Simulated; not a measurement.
# How the atoms sit in SbAs

SbAs, cubic, space group F4̄3m (No. 216), a = 6.429 Å. This is the relaxed structure, by PBEsol.

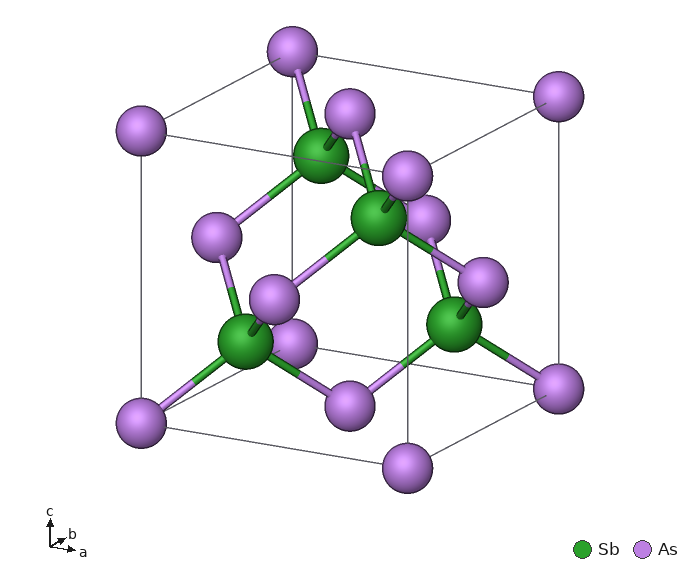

Thin lines mark the conventional cell.

Around each Sb lie four As, at the corners of a regular tetrahedron, 2.78 Å away. Around each As lie four Sb, at the corners of a regular tetrahedron, 2.78 Å away. The bonds link all atoms into one three-dimensional net.

With 4 formula units in a cell of 265.8 Å³ the density is 4.92 g/cm³. This arrangement was built for the calculation; it isn't taken from a measured crystal.

Cost of the run (cell relaxation, PBEsol, SbAs, 2 atoms, k-mesh 12×12×12, cutoff 420 eV): 24 s of wall time on 2 threads of Arm Neoverse V1, shared host.
